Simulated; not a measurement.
# ZrB2/SiC/HfB2: conductance for both polarities, part 7 of 7

Aim: does the conductance of ZrB2/SiC/HfB2 change when the barrier's polarity is reversed? The lower electrode is ZrB2 AlB2(0001), the upper one HfB2 AlB2(0001); the barrier is SiC wurtzite(0001) (whole bilayers). In the first transport cell, after relaxation, the nearest pair of electrode and barrier is Zr–C at 2.22 Å, along the normal, at the lower face and Hf–Si at 2.89 Å, along the normal, at the upper one. All share a net of side 3.09 Å, which strains the lower electrode by -2.8 %, the upper one by -1.9 % and the barrier by +0.0 %, against typed lattice constants near PBE's. The first steps treat the bulk electrodes alone.

PBE DFT, plane waves, PAW files (the session's first sound run).

So far, transmission at the Fermi level (a spin, zone mean): step 5 (transmission over a wide range of energy, polarity C face on the lower …) 8.6e-4; step 6 (conductance on a fine mesh, polarity C face on the lower electrode, gap between …) 0.00167; step 8 (T(E) of the junction, polarity Si face on the lower electrode, gap between the …) 5.3e-4; step 9 (conductance on a fine mesh, polarity Si face on the lower electrode, gap …) 6.8e-4.

## 11. A check of the settings

This step: PBE DFT, plane waves, PAW files; ballistic transmission by layer matching between semi-infinite leads; changed: output.transmission.leads = null.

System of this step: ZrB2/SiC/HfB2. The cell holds 52 atoms: 8 Zr, 28 B, 4 C, 4 Si and 8 Hf. Cell: a = 3.090 Å, b = 3.090 Å, c = 77.134 Å, α = 90.0°, β = 90.0°, γ = 120.0°. Regions: left electrode, 22 atoms (8 Zr and 14 B); barrier, 8 atoms (4 C and 4 Si); right electrode, 22 atoms (8 Hf and 14 B). Vacuum lies along c.

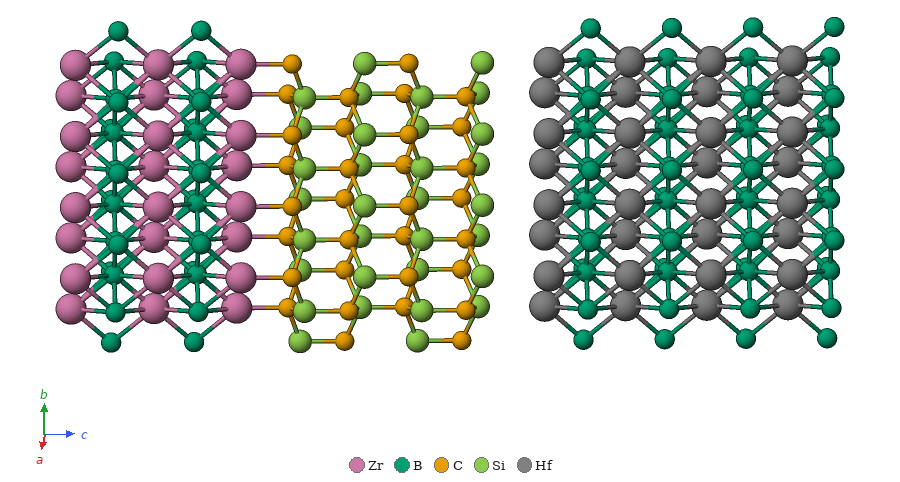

The cell of this step (zirconium pink, boron teal, carbon orange, silicon green, hafnium grey). Drawn is a stretch of 33 Å of the 63 Å that the atoms span along c, seen along the normal of the bc plane, with neighbouring cells across it.

This run repeats an earlier one, its twin (the spectrum run, 8 atomic planes between the electrodes, C face on the lower electrode), with one setting changed (output.transmission.leads; files written aside). It is meant to test whether the program finds a usable lead, or takes the one named. Where the input is shown as a difference, that is against the step before, not the twin.

The input, input.yaml:

```yaml
crystal:
  lattice:
    - [3.09, 0.0, 0.0]
    - [-1.545, 2.6760184977, 0.0]
    - [0.0, 0.0, 77.1339725201]
  atoms:
    - { symbol: Zr, position: [0.0, 0.0, 0.0907511926] }
    - { symbol: B, position: [0.33333333, 0.66666667, 0.114048575] }
    - { symbol: B, position: [0.66666667, 0.33333333, 0.114048575] }
    - { symbol: Zr, position: [0.0, 0.0, 0.1373459573] }
    - { symbol: B, position: [0.33333333, 0.66666667, 0.1606433397] }
    - { symbol: B, position: [0.66666667, 0.33333333, 0.1606433397] }
    - { symbol: Zr, position: [0.0, 0.0, 0.183940722] }
    - { symbol: B, position: [0.33333333, 0.66666667, 0.2072381044] }
    - { symbol: B, position: [0.66666667, 0.33333333, 0.2072381044] }
    - { symbol: Zr, position: [0.0, 0.0, 0.2305354867] }
    - { symbol: B, position: [0.33333333, 0.66666667, 0.253832869] }
    - { symbol: B, position: [0.66666667, 0.33333333, 0.253832869] }
    - { symbol: Zr, position: [0.0, 0.0, 0.2771302514] }
    - { symbol: B, position: [0.33333333, 0.66666667, 0.3004276337] }
    - { symbol: B, position: [0.66666667, 0.33333333, 0.3004276337] }
    - { symbol: Zr, position: [0.0, 0.0, 0.3237250161] }
    - { symbol: B, position: [0.33333333, 0.66666667, 0.3470223984] }
    - { symbol: B, position: [0.66666667, 0.33333333, 0.3470223984] }
    - { symbol: Zr, position: [0.0, 0.0, 0.3703197807] }
    - { symbol: B, position: [0.33333333, 0.66666667, 0.3936171631] }
    - { symbol: B, position: [0.66666667, 0.33333333, 0.3936171631] }
    - { symbol: Zr, position: [0.0, 0.0, 0.4168105246] }
    - { symbol: C, position: [0.0, 0.0, 0.445616004] }
    - { symbol: Si, position: [0.33333333, 0.66666667, 0.453281075] }
    - { symbol: C, position: [0.33333333, 0.66666667, 0.4783086207] }
    - { symbol: Si, position: [0.0, 0.0, 0.4863078096] }
    - { symbol: C, position: [0.0, 0.0, 0.5111533129] }
    - { symbol: Si, position: [0.33333333, 0.66666667, 0.519269345] }
    - { symbol: C, position: [0.33333333, 0.66666667, 0.544084682] }
    - { symbol: Si, position: [0.0, 0.0, 0.5525131488] }
    - { symbol: Hf, position: [0.0, 0.0, 0.589951362] }
    - { symbol: B, position: [0.33333333, 0.66666667, 0.6125546599] }
    - { symbol: B, position: [0.66666667, 0.33333333, 0.6125546599] }
    - { symbol: Hf, position: [0.0, 0.0, 0.6353772866] }
    - { symbol: B, position: [0.33333333, 0.66666667, 0.6581999133] }
    - { symbol: B, position: [0.66666667, 0.33333333, 0.6581999133] }
    - { symbol: Hf, position: [0.0, 0.0, 0.6810225401] }
    - { symbol: B, position: [0.33333333, 0.66666667, 0.7038451668] }
    - { symbol: B, position: [0.66666667, 0.33333333, 0.7038451668] }
    - { symbol: Hf, position: [0.0, 0.0, 0.7266677935] }
    - { symbol: B, position: [0.33333333, 0.66666667, 0.7494904202] }
    - { symbol: B, position: [0.66666667, 0.33333333, 0.7494904202] }
    - { symbol: Hf, position: [0.0, 0.0, 0.772313047] }
    - { symbol: B, position: [0.33333333, 0.66666667, 0.7951356737] }
    - { symbol: B, position: [0.66666667, 0.33333333, 0.7951356737] }
    - { symbol: Hf, position: [0.0, 0.0, 0.8179583004] }
    - { symbol: B, position: [0.33333333, 0.66666667, 0.8407809272] }
    - { symbol: B, position: [0.66666667, 0.33333333, 0.8407809272] }
    - { symbol: Hf, position: [0.0, 0.0, 0.8636035539] }
    - { symbol: B, position: [0.33333333, 0.66666667, 0.8864261806] }
    - { symbol: B, position: [0.66666667, 0.33333333, 0.8864261806] }
    - { symbol: Hf, position: [0.0, 0.0, 0.9092488074] }
kpoints:
  mp_grid: { grid: [12, 12, 1] }
scf:
  occupations: { method: fermi_dirac, width: 0.1 }
  max_iter: 150
hamiltonian:
  xc: pbe
output:
  transmission: { kmesh: [12, 12], e_range: [-3, 3], de: 0.1 }
  dos: { projected: true, e_range: [-6, 5], de: 0.05 }
  write_potential: true
  write_density: true
  volumetric_format: npy
```

The run is started by

```
> dft run input.yaml --threads 4 --pin off --max-ram 10240MiB --backend cpu --events-out ev --progress --plain --runs-dir out
```

Numbers of over 12 decimals in the logs are rounded to 6 here.

The program printed:

```text
[...]
Crystal: 52 atoms, lattice volume = 637.813 Å³
Basis set: ecut = 420 eV, 12389 PW (Γ)
Bands: 262, of which v1, the nominal top of the filled ones, is band 210 counted from 1 (209 counted from 0)
Symmetry: 6 space group operations
[...]
k-points: 19 of 144 (time reversal used)
[...]
SCF iter   1: F=—  HF=-167194.285289 eV  |F-HF|=—  |Δ(HF+E_count)|=         —  Δρ=8.53e-3  dr2=1.14e2  ethr=1.77e-3  ⟨swp⟩=7.3  Hψ=22841  notcnv=0  defer=294
[...]
SCF iter  12: F=-167193.731764 eV  HF=-167193.731764 eV  |F-HF|=2.95e-8  |Δ(HF+E_count)|=   2.12e-8  Δρ=1.11e-6  dr2=4.19e-8  ethr=2.38e-11  ⟨swp⟩=20.6  Hψ=20628  notcnv=0
SCF 1 converged in 12 iterations: F = -167193.731764 eV  dr2 = 4.19e-8
[...]
transmission: 356 of 3534 steps passed
transmission: 707 of 3534 steps passed
[...]
transmission: 3534 of 3534 steps passed
[...]
SCF converged after 12 iterations
Free energy (F): -167193.731764 eV
[...]
Internal energy: -167193.437541 eV  (E = F + TS)
E sigma→0 (E₀):  -167193.584652 eV
Entropy (-TS):   -0.294222 eV (-5.658 meV/atom)
Fermi energy:    13.800369 eV
[...]
--- Band table (eV; the first three rows and the last of 19) ---
  k-point 0: bands = [... 206 lower, 14.5179, 14.5179, 14.6014, 14.6595, 14.6953, 14.6953, 14.7043, 14.7043, ... 48 higher]
  k-point 1: bands = [... 206 lower, 14.1925, 14.1976, 14.2643, 14.3650, 14.4265, 14.5605, 14.6768, 14.8540, ... 48 higher]
  k-point 2: bands = [... 206 lower, 13.2373, 13.2528, 13.4930, 13.5376, 13.6579, 14.2267, 14.5251, 14.6387, ... 48 higher]
  k-point 18: bands = [... 206 lower, 13.5023, 13.6784, 13.8847, 13.8847, 13.9402, 13.9808, 13.9808, 14.0464, ... 48 higher]
--- Transmission ---
  basis      : 73 plane waves across, 122 finite elements along
  points     : 19, standing for a mesh of 12 x 12
[...]
channels       : 3.402778e-1 a spin
[...]
slowest decay  : 0.1230 /Å at (0.1667, 0.0833)
[...]
channels       : 3.402778e-1 a spin
[...]
slowest decay  : 0.1042 /Å at (0.2500, 0.1667)
  junction   : crystal 0 to crystal 1, 19.78 to 57.99 Å
    transmission   : 8.621552e-4 a spin
[...]
junction   : crystal 0 to crystal 0, 19.78 to 93.32 Å
    transmission   : 8.127383e-10 a spin
[...]
junction   : crystal 1 to crystal 0, 61.51 to 93.32 Å
    transmission   : 6.958139e-9 a spin
[...]
junction   : crystal 1 to crystal 1, 61.51 to 135.13 Å
    transmission   : 2.512729e-11 a spin
[...]
```

Elapsed: 7.5 min, on 4 threads of Arm Neoverse V1, shared host; peak memory 5.5 GiB.

This number moved little. The transmission at the Fermi level, both spins, is 0.00172 against 0.00172 in the twin: no change within 1 %.

The two runs compared:

| quantity | this run | sound run | difference |
| --- | --- | --- | --- |
| transmission at the Fermi level (a spin, zone mean) | 8.622e-4 | 8.622e-4 | 1.0e-10 |

## 12. Outcome

- conductance, C face on the lower electrode: 1.7e12 S/m²
- conductance, Si face on the lower electrode: 6.3e11 S/m²

What this shows: The two polarities differ in conductance by a factor of 2.7, the better conductor being «C face on the lower electrode», a contrast that the error estimates leave in doubt. The polarity here is that of growth: the two cells are two junctions, and whether a field could switch one into the other isn't tested. The distance between the electrodes differs too: it is 13.36 against 12.97 Å. The program's largest error estimate on these conductances is 109 %, from the mesh across the current, in the run that gave 1.7e12 S/m², so that value may be off by a large factor, and what is derived from it shares the doubt. In 2 of these 2 runs a lead's potential steps by more than 25 meV, which the program flags as too much. No spin-orbit coupling, phonons, disorder or image charges enter; the interfaces are ordered, one cell wide and lattice-matched by strain. Semilocal gaps are too small, which can bring a band edge of the barrier nearer to the Fermi level than it is.

[Logs are printed without paths, hosts, clocks, repeated set-up lines and the standing remarks that a program may print on its own settings, such as how far it seeks lower states.]

[Hosts, paths, dates, database ids (printed as entryN), source tags and the programs' standing remarks are cut or masked in the printed files.]
